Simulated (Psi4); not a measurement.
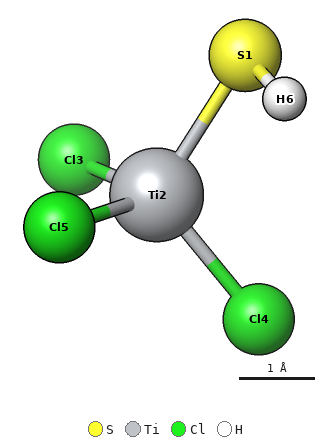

The structure (ball-and-stick view, seen at a tilt; atoms are numbered from 1 in the order of the input). Sticks mark near contacts. Bond lengths as drawn: Cl–Ti 2.16 to 2.17 Å, H–S 1.35 Å and S–Ti 2.25 Å.

TiHSCl₃: single-point calculation

The run: single-point calculation of TiHSCl₃, SMILES [SH][Ti]([Cl])([Cl])[Cl]. Method and program: wB97X-D/6-31G*, RKS (Psi4 1.11).

The geometry comes from this level: PBE0-D4/def2-TZVP.

**The input (cl3hsti.inp)**
```
memory 1600 mb

molecule {
  0 1
  S     -0.927500     0.679700     1.423300
  Ti     0.383700    -0.272900    -0.142500
  Cl     1.935300    -1.269400     0.985400
  Cl    -0.800200    -1.662300    -1.320800
  Cl     1.173700     1.271500    -1.450400
  H     -1.722900     1.189100     0.458700
  units angstrom
  symmetry c1
}

set {
  basis                   6-31G*
  reference               rks
  scf_type                df
  scf_initial_accelerator ediis
}

energy("wb97x-d")
```

Launched with:
```bash
psi4 -n 1 cl3hsti.inp cl3hsti.out
```

**Output**
```
Psi4 1.11 release

   => Loading Basis Set <=

    Name: 6-31G*
    Role: ORBITAL
    Keyword: BASIS

   => WB97X-D: Empirical Dispersion <=

    Chai and Head-Gordon Dispersion Correction

        s6 =       1.000000

         ---------------------------------------------------------
                                   SCF
                              RKS Reference
                        1 Threads,   1525 MiB Core
         ---------------------------------------------------------

  ==> Geometry <==

    Molecular point group: c1
    Full point group: C1

    Geometry (in Angstrom), charge = 0, multiplicity = 1:

       Center              X                  Y                   Z               Mass
    ------------   -----------------  -----------------  -----------------  -----------------
         S           -1.292035500537     0.939127006212     1.548744057072    31.972071174400
         TI           0.019164499463    -0.013472993788    -0.017055942928    47.947941980000
         CL           1.570764499463    -1.009972993788     1.110844057072    34.968852682000
         CL          -1.164735500537    -1.402872993788    -1.195355942928    34.968852682000
         CL           0.809164499463     1.530927006212    -1.324955942928    34.968852682000
         H           -2.087435500537     1.448527006212     0.584144057072     1.007825032230

  Running in c1 symmetry.

  Rotational constants: A =      0.03937  B =      0.03798  C =      0.03718 [cm^-1]
  Rotational constants: A =   1180.26466  B =   1138.74768  C =   1114.54762 [MHz]
  Nuclear repulsion =  623.459892126457589

  Charge       = 0
  Multiplicity = 1
  Electrons    = 90
  Nalpha       = 45
  Nbeta        = 45

  ==> Algorithm <==

  SCF Algorithm Type is DF.
  DIIS enabled.
  MOM disabled.
  Fractional occupation disabled.
  Guess Type is SAD.
  Energy threshold   = 1.00e-06
  Density threshold  = 1.00e-06
  Integral threshold = 1.00e-12

  ==> Primary Basis <==

  Basis Set: 6-31G*
    Blend: 6-31G*
    Number of shells: 46
    Number of basis functions: 117
    Number of Cartesian functions: 117
    Spherical Harmonics?: false
    Max angular momentum: 3

  ==> DFT Potential <==

   => LibXC <=

    Version 7.1.2

   => Composite Functional: WB97X-D <=

    wB97X-D Hyb-GGA Exchange-Correlation Functional

    Deriv               =              1
    GGA                 =           TRUE
    Meta                =          FALSE

    Exchange Hybrid     =           TRUE
    MP2 Hybrid          =          FALSE

   => Exchange-Correlation Functionals <=

    1.0000   wB97X-D range-separated functional

   => Exact (HF) Exchange <=

    0.7780            HF,LR [omega = 0.2000]
    0.2220               HF

   => LibXC Density Thresholds  <==

    XC_HYB_GGA_XC_WB97X_D:  1.00E-14

   => Molecular Quadrature <=

    Radial Scheme          =       TREUTLER
    Pruning Scheme         =           NONE
    Nuclear Scheme         =       TREUTLER

    Blocking Scheme        =         OCTREE
    BS radius alpha        =              1
    Pruning alpha          =              1
    Radial Points          =             75
    Spherical Points       =            302
    Total Points           =         130367
    Total Blocks           =           1060
    Max Points             =            256
    Max Functions          =            109
    Weights Tolerance      =       1.00E-15

   => Loading Basis Set <=

    Name: (6-31G* AUX)
    Role: JKFIT
    Keyword: DF_BASIS_SCF

  ==> Integral Setup <==

  DFHelper Memory: AOs need 0.287 GiB; user supplied 0.821 GiB.
  SCF_SUBTYPE=INCORE selected. In-core MEM_DF algorithm will be used.
  Using in-core AOs.

  ==> MemDFJK: Density-Fitted J/K Matrices <==

    J tasked:                   Yes
    K tasked:                   Yes
    wK tasked:                  Yes
    Omega:                2.000E-01
    Memory [MiB]:               840
    Algorithm:                 Core
    Schwarz Cutoff:           1E-12
    Mask sparsity (%):       3.6964
    Fitting Condition:        1E-10

   => Auxiliary Basis Set <=

  Basis Set: (6-31G* AUX)
    Blend: CC-PVDZ-JKFIT + DEF2-UNIVERSAL-JKFIT
    Number of shells: 211
    Number of basis functions: 922
    Number of Cartesian functions: 922
    Spherical Harmonics?: false
    Max angular momentum: 6

  Cached 100.0% of DFT collocation blocks in 0.297 [GiB].

  Minimum eigenvalue in the overlap matrix is 5.4226850995E-03.
  Reciprocal condition number of the overlap matrix is 8.7999906613E-04.
    Using symmetric orthogonalization.

  ==> Pre-Iterations <==

  SCF Guess: Superposition of Atomic Densities via on-the-fly atomic UHF (no occupation information).

   -------------------------
    Irrep   Nso     Nmo
   -------------------------
     A        117     117
   -------------------------
    Total     117     117
   -------------------------

  ==> Iterations <==

                           Total Energy        Delta E     RMS |[F,P]|

   @DF-RKS iter SAD: -2628.06694898786645   -2.62807e+03   0.00000e+00
   @DF-RKS iter   1: -2628.65786947231300   -5.90920e-01   5.99922e-03 EDIIS/DIIS
   @DF-RKS iter   2: -2623.42798453572459    5.22988e+00   3.79640e-02 EDIIS/DIIS
   @DF-RKS iter   3: -2628.75657091717358   -5.32859e+00   6.12075e-03 EDIIS/DIIS
   @DF-RKS iter   4: -2628.94885544410454   -1.92285e-01   5.33319e-04 EDIIS/DIIS
   @DF-RKS iter   5: -2628.95022356508252   -1.36812e-03   2.48382e-04 EDIIS/DIIS
   @DF-RKS iter   6: -2628.95063074975587   -4.07185e-04   2.45922e-05 DIIS
   @DF-RKS iter   7: -2628.95063961579353   -8.86604e-06   1.20009e-05 DIIS
   @DF-RKS iter   8: -2628.95064256140085   -2.94561e-06   6.82746e-06 DIIS
   @DF-RKS iter   9: -2628.95064324553732   -6.84136e-07   2.65987e-06 DIIS
   @DF-RKS iter  10: -2628.95064338174143   -1.36204e-07   4.29982e-07 DIIS
  Energy and wave function converged.

  ==> Post-Iterations <==

   Electrons on quadrature grid:
      Ntotal   =   90.0000101826 ; deviation = 1.018e-05

    Orbital Energies [Eh]
    ---------------------

    Doubly Occupied:

       1A   -179.207643     2A   -101.738213     3A   -101.732120
       4A   -101.731943     5A    -89.066902     6A    -20.191281
       7A    -16.887393     8A    -16.886064     9A    -16.885671
      10A     -9.612879    11A     -9.606706    12A     -9.606529
      13A     -8.092553    14A     -7.356540    15A     -7.354139
      16A     -7.353697    17A     -7.350486    18A     -7.350339
      19A     -7.347804    20A     -7.347612    21A     -7.347601
      22A     -7.347415    23A     -6.041307    24A     -6.037028
      25A     -6.034520    26A     -2.606213    27A     -1.710791
      28A     -1.706791    29A     -1.704058    30A     -0.939592
      31A     -0.929416    32A     -0.926463    33A     -0.849991
      34A     -0.530577    35A     -0.498186    36A     -0.486470
      37A     -0.486289    38A     -0.468202    39A     -0.467732
      40A     -0.459569    41A     -0.446292    42A     -0.438537
      43A     -0.426810    44A     -0.420545    45A     -0.376759

    Virtual:

      46A     -0.074317    47A     -0.068398    48A     -0.051558
      49A     -0.045774    50A     -0.044147    51A      0.045999
      52A      0.082668    53A      0.094083    54A      0.096795
      55A      0.127162    56A      0.230013    57A      0.233878
      58A      0.247130    59A      0.252928    60A      0.372854
      61A      0.412642    62A      0.441182    63A      0.441904
      64A      0.488399    65A      0.488770    66A      0.544165
      67A      0.556452    68A      0.560114    69A      0.582679
      70A      0.591633    71A      0.603511    72A      0.606902
      73A      0.622964    74A      0.639427    75A      0.642564
      76A      0.685213    77A      0.690415    78A      0.788109
      79A      0.810295    80A      0.839597    81A      0.854944
      82A      0.862044    83A      0.867986    84A      0.872927
      85A      0.875908    86A      0.895909    87A      0.923908
      88A      0.926506    89A      0.928384    90A      0.929940
      91A      0.932166    92A      0.939845    93A      1.065115
      94A      1.075520    95A      1.090930    96A      1.152021
      97A      1.199784    98A      1.224046    99A      1.248318
     100A      1.368293   101A      1.371610   102A      1.375970
     103A      1.856995   104A      1.871624   105A      1.874999
     106A      2.077212   107A      2.078679   108A      2.079450
     109A      2.125605   110A      2.141322   111A      2.145023
     112A      2.272229   113A      3.955766   114A      4.327612
     115A      4.330874   116A      4.340992   117A      5.314977

    Final Occupation by Irrep:
              A
    DOCC [    45 ]
    NA   [    45 ]
    NB   [    45 ]

  @DF-RKS Final Energy: -2628.95064338174143

   => Energetics <=

    Nuclear Repulsion Energy =            623.4598921264575893
    One-Electron Energy =               -4862.8584983324299174
    Two-Electron Energy =                1722.5545006665597612
    DFT Exchange-Correlation Energy =    -112.1040394048509654
    Empirical Dispersion Energy =          -0.0024984374781467
    VV10 Nonlocal Energy =                  0.0000000000000000
    Total Energy =                      -2628.9506433817414290

Computation Completed

Properties will be evaluated at   0.000000,   0.000000,   0.000000 [a0]

Properties computed using the SCF density matrix

 Multipole Moments:

 ------------------------------------------------------------------------------------
     Multipole            Electronic (a.u.)      Nuclear  (a.u.)        Total (a.u.)
 ------------------------------------------------------------------------------------

 L = 1.  Multiply by 2.5417464519 to convert [e a0] to [Debye]
 Dipole X            :          2.8346031           -3.1749195           -0.3403164
 Dipole Y            :         -2.0066155            2.2403281            0.2337125
 Dipole Z            :         -1.9766616            1.9423836           -0.0342780
 Magnitude           :                                                    0.4142606

 ------------------------------------------------------------------------------------

	total time  =          7 seconds =       0.12 minutes

    Psi4 run time: 0:00:06.86
```

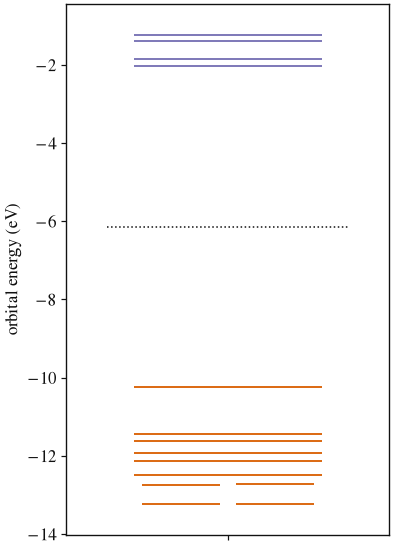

Orbital energies near the frontier; the dotted line parts filled from empty levels, and levels within 0.02 eV of each other stand side by side. Highest filled −10.25 eV, lowest empty −2.02 eV, 8.23 eV apart.

**Summary**

```csv
quantity,value
outcome,converged
total energy,−2628.950643 hartree
dispersion energy,−0.002498 hartree
basis functions,117
HOMO,−10.25 eV
LUMO,−2.02 eV
dipole moment,1.05 D
hardware,"1 thread of Intel Xeon (Granite Rapids), 16 GiB of memory available, shared host"
wall time,7.8 s
peak memory,0.86 GiB
```
